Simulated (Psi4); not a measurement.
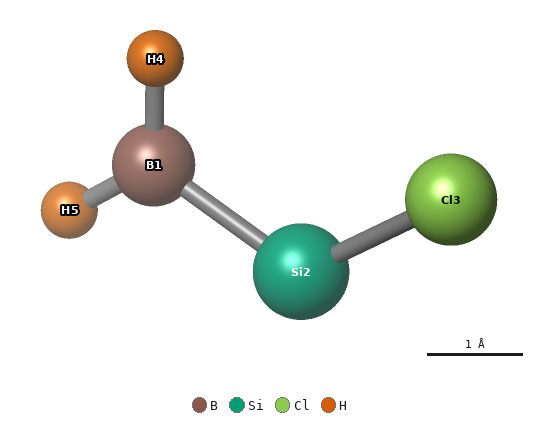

Figure 1. The structure (ball-and-stick view, seen at a tilt; atoms are numbered from 1 in the order of the input).

Excited-state calculation of BSiH₂Cl

- system: BSiH₂Cl, multiplicity 3, SMILES B[Si]Cl
- method: TDDFT (B3LYP)/def2-SVP, UKS (Psi4 1.11)

The geometry was optimised with B3LYP/def2-SVP.

What the program printed:
```
Psi4 1.11 release

   => Loading Basis Set <=

    Name: DEF2-SVP
    Role: ORBITAL
    Keyword: BASIS

         ---------------------------------------------------------
                                   SCF
                              UKS Reference
                        1 Threads,   1525 MiB Core
         ---------------------------------------------------------

  ==> Geometry <==

    Molecular point group: c1
    Full point group: C1

    Geometry (in Angstrom), charge = 0, multiplicity = 3:

       Center              X                  Y                   Z               Mass
    ------------   -----------------  -----------------  -----------------  -----------------
         B           -0.000001023965     0.831557017661    -2.083336070402    11.009305360000
         SI          -0.000001023965     0.831557017661    -0.129346070402    27.976926534650
         CL          -0.000001023965    -0.974692210017     0.911232658872    34.968852682000
         H            0.000094675666    -0.243577286609    -2.626495441976     1.007825032230
         H           -0.000019536219     1.895246499996    -2.642248597483     1.007825032230

  Running in c1 symmetry.

  Rotational constants: A =      0.91541  B =      0.12330  C =      0.10866 [cm^-1]
  Rotational constants: A =  27443.32844  B =   3696.43482  C =   3257.65080 [MHz]
  Nuclear repulsion =  106.782888162024577

  Charge       = 0
  Multiplicity = 3
  Electrons    = 38
  Nalpha       = 20
  Nbeta        = 18

  ==> Algorithm <==

  SCF Algorithm Type is DF.
  DIIS enabled.
  MOM disabled.
  Fractional occupation disabled.
  Guess Type is SAD.
  Energy threshold   = 1.00e-06
  Density threshold  = 1.00e-06
  Integral threshold = 1.00e-12

  ==> Primary Basis <==

  Basis Set: DEF2-SVP
    Blend: DEF2-SVP
    Number of shells: 28
    Number of basis functions: 60
    Number of Cartesian functions: 63
    Spherical Harmonics?: true
    Max angular momentum: 2

  ==> DFT Potential <==

   => LibXC <=

    Version 7.1.2

   => Composite Functional: B3LYP <=

    B3LYP Hyb-GGA Exchange-Correlation Functional

    Deriv               =              1
    GGA                 =           TRUE
    Meta                =          FALSE

    Exchange Hybrid     =           TRUE
    MP2 Hybrid          =          FALSE

   => Exchange Functionals <=

    0.0800   Slater exchange
    0.7200         Becke 88

   => Exact (HF) Exchange <=

    0.2000               HF

   => Correlation Functionals <=

    0.1900   Vosko, Wilk & Nusair (VWN5_RPA)
    0.8100   Lee, Yang & Parr

   => LibXC Density Thresholds  <==

    XC_HYB_GGA_XC_B3LYP:  1.00E-15

   => Molecular Quadrature <=

    Radial Scheme          =       TREUTLER
    Pruning Scheme         =           NONE
    Nuclear Scheme         =       TREUTLER

    Blocking Scheme        =         OCTREE
    BS radius alpha        =              1
    Pruning alpha          =              1
    Radial Points          =             75
    Spherical Points       =            302
    Total Points           =         107212
    Total Blocks           =            862
    Max Points             =            256
    Max Functions          =             59
    Weights Tolerance      =       1.00E-15

   => Loading Basis Set <=

    Name: (DEF2-SVP AUX)
    Role: JKFIT
    Keyword: DF_BASIS_SCF

  ==> Integral Setup <==

  DFHelper Memory: AOs need 0.011 GiB; user supplied 0.971 GiB.
  SCF_SUBTYPE=INCORE selected. In-core MEM_DF algorithm will be used.
  Using in-core AOs.

  ==> MemDFJK: Density-Fitted J/K Matrices <==

    J tasked:                   Yes
    K tasked:                   Yes
    wK tasked:                   No
    Memory [MiB]:               994
    Algorithm:                 Core
    Schwarz Cutoff:           1E-12
    Mask sparsity (%):       2.2778
    Fitting Condition:        1E-10

   => Auxiliary Basis Set <=

  Basis Set: (DEF2-SVP AUX)
    Blend: DEF2-UNIVERSAL-JKFIT
    Number of shells: 113
    Number of basis functions: 367
    Number of Cartesian functions: 439
    Spherical Harmonics?: true
    Max angular momentum: 4

  Cached 100.0% of DFT collocation blocks in 0.147 [GiB].

  Minimum eigenvalue in the overlap matrix is 7.1683422915E-03.
  Reciprocal condition number of the overlap matrix is 1.6629201684E-03.
    Using symmetric orthogonalization.

  ==> Pre-Iterations <==

  SCF Guess: Superposition of Atomic Densities via on-the-fly atomic UHF (no occupation information).

   -------------------------
    Irrep   Nso     Nmo
   -------------------------
     A         60      60
   -------------------------
    Total      60      60
   -------------------------

  ==> Iterations <==

                           Total Energy        Delta E     RMS |[F,P]|

   @DF-UKS iter SAD:  -774.99085858840692   -7.74991e+02   0.00000e+00
   @DF-UKS iter   1:  -775.28461605144821   -2.93757e-01   7.30779e-03 ADIIS/DIIS
   @DF-UKS iter   2:  -775.11859057711217    1.66025e-01   9.50116e-03 ADIIS/DIIS
   @DF-UKS iter   3:  -775.46130539372666   -3.42715e-01   1.17100e-03 ADIIS/DIIS
   @DF-UKS iter   4:  -775.46459870292267   -3.29331e-03   4.97955e-04 ADIIS/DIIS
   @DF-UKS iter   5:  -775.46522623820192   -6.27535e-04   1.03944e-04 ADIIS/DIIS
   @DF-UKS iter   6:  -775.46526279403543   -3.65558e-05   5.39791e-05 DIIS
   @DF-UKS iter   7:  -775.46527206284736   -9.26881e-06   2.07213e-05 DIIS
   @DF-UKS iter   8:  -775.46527392882467   -1.86598e-06   4.69183e-06 DIIS
   @DF-UKS iter   9:  -775.46527413765330   -2.08829e-07   1.94485e-06 DIIS
   @DF-UKS iter  10:  -775.46527417740720   -3.97539e-08   4.52271e-07 DIIS
  Energy and wave function converged.

  ==> Post-Iterations <==

   Electrons on quadrature grid:
      Nalpha   =   20.0000006135 ; deviation = 6.135e-07
      Nbeta    =   18.0000007573 ; deviation = 7.573e-07
      Ntotal   =   38.0000013708 ; deviation = 1.371e-06

   @Spin Contamination Metric:   2.821588614E-03
   @S^2 Expected:                2.000000000E+00
   @S^2 Observed:                2.002821589E+00
   @S   Expected:                1.000000000E+00
   @S   Observed:                1.000000000E+00

    Orbital Energies [Eh]
    ---------------------

    Alpha Occupied:

       1A   -101.514801     2A    -66.162836     3A     -9.469940
       4A     -7.236162     5A     -7.230818     6A     -7.230517
       7A     -6.780794     8A     -5.332431     9A     -3.695754
      10A     -3.695037    11A     -3.691480    12A     -0.839204
      13A     -0.562384    14A     -0.469409    15A     -0.380637
      16A     -0.366828    17A     -0.358011    18A     -0.346655
      19A     -0.247769    20A     -0.223257

    Alpha Virtual:

      21A     -0.059558    22A     -0.002875    23A      0.088703
      24A      0.131003    25A      0.137707    26A      0.176402
      27A      0.226541    28A      0.261887    29A      0.279259
      30A      0.307412    31A      0.346489    32A      0.374041
      33A      0.395256    34A      0.434271    35A      0.475959
      36A      0.481825    37A      0.525935    38A      0.622304
      39A      0.648733    40A      0.678149    41A      0.698952
      42A      0.762066    43A      0.772358    44A      0.798038
      45A      0.848858    46A      0.909937    47A      0.915424
      48A      0.958093    49A      0.974460    50A      1.144996
      51A      1.280195    52A      1.299703    53A      1.334261
      54A      1.391184    55A      1.691849    56A      1.815666
      57A      1.865028    58A      2.016061    59A      2.519982
      60A      2.533971

    Beta Occupied:

       1A   -101.513435     2A    -66.158035     3A     -9.468654
       4A     -7.234470     5A     -7.228743     6A     -7.228525
       7A     -6.774301     8A     -5.326801     9A     -3.689709
      10A     -3.686888    11A     -3.684017    12A     -0.831116
      13A     -0.527437    14A     -0.451897    15A     -0.369023
      16A     -0.346402    17A     -0.346317    18A     -0.334409

    Beta Virtual:

      19A     -0.139100    20A     -0.129224    21A     -0.012177
      22A      0.014898    23A      0.121907    24A      0.137606
      25A      0.153750    26A      0.190717    27A      0.235154
      28A      0.275235    29A      0.295247    30A      0.334008
      31A      0.366664    32A      0.403582    33A      0.427195
      34A      0.489165    35A      0.493948    36A      0.502644
      37A      0.553267    38A      0.633225    39A      0.656201
      40A      0.691839    41A      0.723051    42A      0.771159
      43A      0.780866    44A      0.806727    45A      0.864981
      46A      0.925496    47A      0.927565    48A      0.969210
      49A      0.982938    50A      1.181914    51A      1.289379
      52A      1.305995    53A      1.354250    54A      1.414979
      55A      1.699796    56A      1.825142    57A      1.877640
      58A      2.021897    59A      2.528609    60A      2.538483

    Final Occupation by Irrep:
              A
    DOCC [    18 ]
    SOCC [     2 ]
    NA   [    20 ]
    NB   [    18 ]

  @DF-UKS Final Energy:  -775.46527417740720

   => Energetics <=

    Nuclear Repulsion Energy =            106.7828881620245767
    One-Electron Energy =               -1282.5164353768541332
    Two-Electron Energy =                 443.7197671671988246
    DFT Exchange-Correlation Energy =     -43.4514941297764992
    Empirical Dispersion Energy =           0.0000000000000000
    VV10 Nonlocal Energy =                  0.0000000000000000
    Total Energy =                       -775.4652741774071956

  UHF NO Occupations:
  HONO-2 :   18  A 1.9992596
  HONO-1 :   19  A 1.0000000
  HONO-0 :   20  A 1.0000000
  LUNO+0 :   21  A 0.0007404
  LUNO+1 :   22  A 0.0002722
  LUNO+2 :   23  A 0.0001566
  LUNO+3 :   24  A 0.0001368

Computation Completed

Properties will be evaluated at   0.000000,   0.000000,   0.000000 [a0]

Properties computed using the SCF density matrix

 Multipole Moments:

 ------------------------------------------------------------------------------------
     Multipole            Electronic (a.u.)      Nuclear  (a.u.)        Total (a.u.)
 ------------------------------------------------------------------------------------

 L = 1.  Multiply by 2.5417464519 to convert [e a0] to [Debye]
 Dipole X            :         -0.0000697            0.0000723            0.0000027
 Dipole Y            :         -1.3911700            1.6657652            0.2745952
 Dipole Z            :          3.9252135           -3.7894946            0.1357189
 Magnitude           :                                                    0.3063040

 ------------------------------------------------------------------------------------

	total time  =          6 seconds =       0.10 minutes

******************************************************************************************
**********                               WARNING                                **********
**********       The names of excited state variables changed between 1.5       **********
**********     and 1.6. For a quick solution, remove the symmetry specifier     **********
**********   from the variable name. For full details, see 'Notes on Psivars'   **********
**********                        in the documentation.                         **********
******************************************************************************************

         ---------------------------------------------------------
                         TDSCF excitation energies
         ---------------------------------------------------------

  ==> Options <==

     Residual threshold  : 1.0000e-04
     Initial guess       : denominators
     Reference           : UHF
     Solver type         : RPA (Hamiltonian)

  ==> Requested Excitations <==

      4 singlet states with A symmetry

  ==> Seeking the lowest 4 singlet states with A symmetry

                        Generalized Hamiltonian Solver

  ==> Options <==

    Max number of iterations        = 60
    Eigenvector tolerance           = 1.0000e-04
    Max number of expansion vectors = 800

  => Iterations <=
                              Max[D[value]]     Max[|R|]   # vectors
  HamiltonianSolver iter   1:   1.60233e-01  1.16825e-01     16
  HamiltonianSolver iter   2:   7.85624e-03  4.31369e-02     24
  HamiltonianSolver iter   3:   7.87913e-04  1.69243e-02     32
  HamiltonianSolver iter   4:   7.73553e-05  4.45543e-03     40
  HamiltonianSolver iter   5:   4.84253e-06  1.17546e-03     48
  HamiltonianSolver iter   6:   3.15045e-07  2.52251e-04     56
  HamiltonianSolver iter   7:   1.44564e-08  8.54114e-05     60      Converged

******************************************************************************************
**********                               WARNING                                **********
**********  Length-gauge rotatory strengths are **NOT** gauge-origin invariant  **********
******************************************************************************************

                                    Excitation Energy         Total Energy        Oscillator Strength             Rotatory Strength
     #   Sym: GS->ES (Trans)        au              eV              au          au (length)    au (velocity)    au (length)    au (velocity)
    ---- -------------------- --------------- --------------- --------------- --------------- --------------- --------------- ---------------
     1        A->A (1 A)       0.11840         3.22189        -775.34687       0.0398          0.0285          0.0000          0.0000
     2        A->A (1 A)       0.13279         3.61352        -775.33248       0.0019          0.0015         -0.0000         -0.0000
     3        A->A (1 A)       0.15344         4.17541        -775.31183       0.0264          0.0254          0.0001          0.0001
     4        A->A (1 A)       0.15453         4.20486        -775.31075       0.0020          0.0048         -0.0001         -0.0001

Contributing excitations and de-excitations
Only contributions with abs(coeff) > 1.00e-01 will be printed:

Excited State    1 (1 A):   0.11840 au   384.82 nm f = 0.0398
Alpha orbitals:
  Sums of squares: Xssq =  7.409090e-01; Yssq =  1.528238e-03; Xssq - Yssq =  7.393808e-01
     20a (a) ->  21a (a)   -0.857648 (73.556%)
Beta orbitals:
  Sums of squares: Xssq =  2.677645e-01; Yssq =  7.145314e-03; Xssq - Yssq =  2.606192e-01
     15a (b) ->  19a (b)   -0.114186 ( 1.304%)
     16a (b) ->  19a (b)   -0.302139 ( 9.129%)
     18a (b) ->  19a (b)   -0.389971 (15.208%)

Excited State    2 (1 A):   0.13279 au   343.11 nm f = 0.0019
Alpha orbitals:
  Sums of squares: Xssq =  8.611826e-01; Yssq =  1.160661e-03; Xssq - Yssq =  8.600219e-01
     19a (a) ->  21a (a)    0.923888 (85.357%)
Beta orbitals:
  Sums of squares: Xssq =  1.416267e-01; Yssq =  1.648583e-03; Xssq - Yssq =  1.399781e-01
     16a (b) ->  20a (b)    0.186905 ( 3.493%)
     18a (b) ->  20a (b)    0.307188 ( 9.436%)

Excited State    3 (1 A):   0.15344 au   296.94 nm f = 0.0264
Alpha orbitals:
  Sums of squares: Xssq =  1.047542e-01; Yssq =  3.480534e-03; Xssq - Yssq =  1.012736e-01
     20a (a) ->  21a (a)    0.295687 ( 8.743%)
Beta orbitals:
  Sums of squares: Xssq =  8.999270e-01; Yssq =  1.200682e-03; Xssq - Yssq =  8.987264e-01
     16a (b) ->  19a (b)    0.272740 ( 7.439%)
     18a (b) ->  19a (b)   -0.896719 (80.411%)

Excited State    4 (1 A):   0.15453 au   294.86 nm f = 0.0020
Alpha orbitals:
  Sums of squares: Xssq =  1.600754e-01; Yssq =  1.911463e-03; Xssq - Yssq =  1.581639e-01
     19a (a) ->  21a (a)   -0.307607 ( 9.462%)
     20a (a) ->  22a (a)   -0.234618 ( 5.505%)
Beta orbitals:
  Sums of squares: Xssq =  8.422107e-01; Yssq =  3.746347e-04; Xssq - Yssq =  8.418361e-01
     15a (b) ->  20a (b)   -0.127392 ( 1.623%)
     16a (b) ->  20a (b)    0.258671 ( 6.691%)
     17a (b) ->  19a (b)   -0.170824 ( 2.918%)
     18a (b) ->  20a (b)    0.849948 (72.241%)

******************************************************************************************
**********                               WARNING                                **********
**********       The names of excited state variables changed between 1.5       **********
**********     and 1.6. For a quick solution, remove the symmetry specifier     **********
**********   from the variable name. For full details, see 'Notes on Psivars'   **********
**********                        in the documentation.                         **********
******************************************************************************************

  Variable Map:
  ----------------------------------------------------------------------------
  "CURRENT ENERGY"              =>    -775.465274177407
  "CURRENT REFERENCE ENERGY"    =>    -775.465274177407
  "DD SOLVATION ENERGY"         =>       0.000000000000
  "DFT FUNCTIONAL TOTAL ENERGY" =>    -775.465274177407
  "DFT TOTAL ENERGY"            =>    -775.465274177407
  "DFT VV10 ENERGY"             =>       0.000000000000
  "DFT XC ENERGY"               =>     -43.451494129776
  "GRID ELECTRONS ALPHA"        =>      20.000000613450
  "GRID ELECTRONS BETA"         =>      18.000000757324
  "GRID ELECTRONS TOTAL"        =>      38.000001370774
  "NUCLEAR REPULSION ENERGY"    =>     106.782888162025
  "ONE-ELECTRON ENERGY"         =>   -1282.516435376854
  "PCM POLARIZATION ENERGY"     =>       0.000000000000
  "PE ENERGY"                   =>       0.000000000000
  "SCF ITERATION ENERGY"        =>    -775.465274177407
  "SCF ITERATIONS"              =>      10.000000000000
  "SCF TOTAL ENERGY"            =>    -775.465274177407
  "TWO-ELECTRON ENERGY"         =>     443.719767167199
  "XC GRID RADIAL POINTS"       =>      75.000000000000
  "XC GRID SPHERICAL POINTS"    =>     302.000000000000
  "XC GRID TOTAL POINTS"        =>  107212.000000000000

  Array Variable Map:
  ----------------------------------------------------------------------------
  "CURRENT DIPOLE"              =>       0.000002651795 ... 0.135718877415 1 by 3
  "SCF DIPOLE"                  =>       0.000002651795 ... 0.135718877415 1 by 3
  "SCF TOTAL ENERGIES"          =>    -774.990858588407 ... -775.465274177407 1 by 11

    Psi4 run time: 0:00:23.83
```

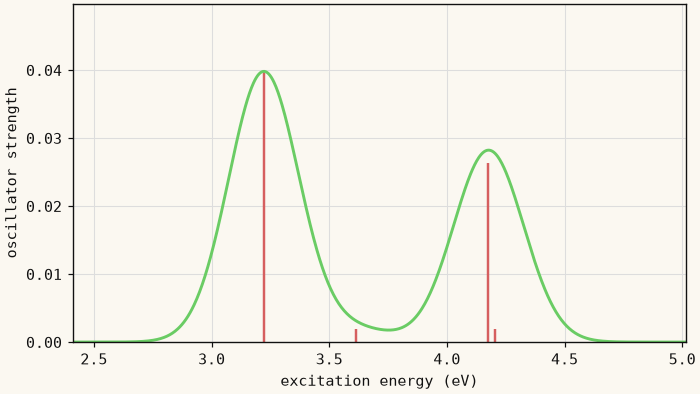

Figure 2. Computed excitations as sticks (degenerate states added up, dark ones marked on the axis), with a Gaussian envelope of 0.35 eV full width at half maximum, scaled to the tallest. Of the 4 states the lowest lies at 3.22 eV (f = 0.040); the strongest line is at 3.22 eV, or 385 nm (f = 0.040).

The run was set up as follows.

Input (job.dat):
```python
memory 1600 MB

molecule {
  0 3
  B
  Si 1 R2
  Cl 2 R3 1 A3
  H 1 R4 2 A4 3 D4
  H 1 R5 4 A5 2 D5

  R2 = 1.95399
  R3 = 2.084548
  A3 = 119.94621
  R4 = 1.204548
  A4 = 116.80297
  D4 = -0.0051
  R5 = 1.20159
  A5 = 125.47748
  D5 = 179.99554
}

set basis def2-SVP
set reference uks
set save_jk true

from psi4.driver.procrouting.response.scf_response import tdscf_excitations
e_tot, wfn = energy('b3lyp', return_wfn=True)
states = tdscf_excitations(wfn, states=4, tda=False)
print_variables()
```

Launched with:
```bash
psi4 job.dat job.out -n 1
```

Results in brief:

```json
{"quantity": "outcome", "value": "converged"}
{"quantity": "total energy", "value": "−775.465274 hartree"}
{"quantity": "basis functions", "value": "60"}
{"quantity": "⟨S²⟩", "value": "2.003"}
{"quantity": "dipole moment", "value": "0.78 D"}
{"quantity": "lowest excitation", "value": "3.22 eV"}
{"quantity": "hardware", "value": "1 thread of Intel Xeon @ 2.50GHz (Skylake/Cascade Lake), 128 GiB of memory available, shared host"}
{"quantity": "wall time", "value": "26 s"}
{"quantity": "peak memory", "value": "0.37 GiB"}
```
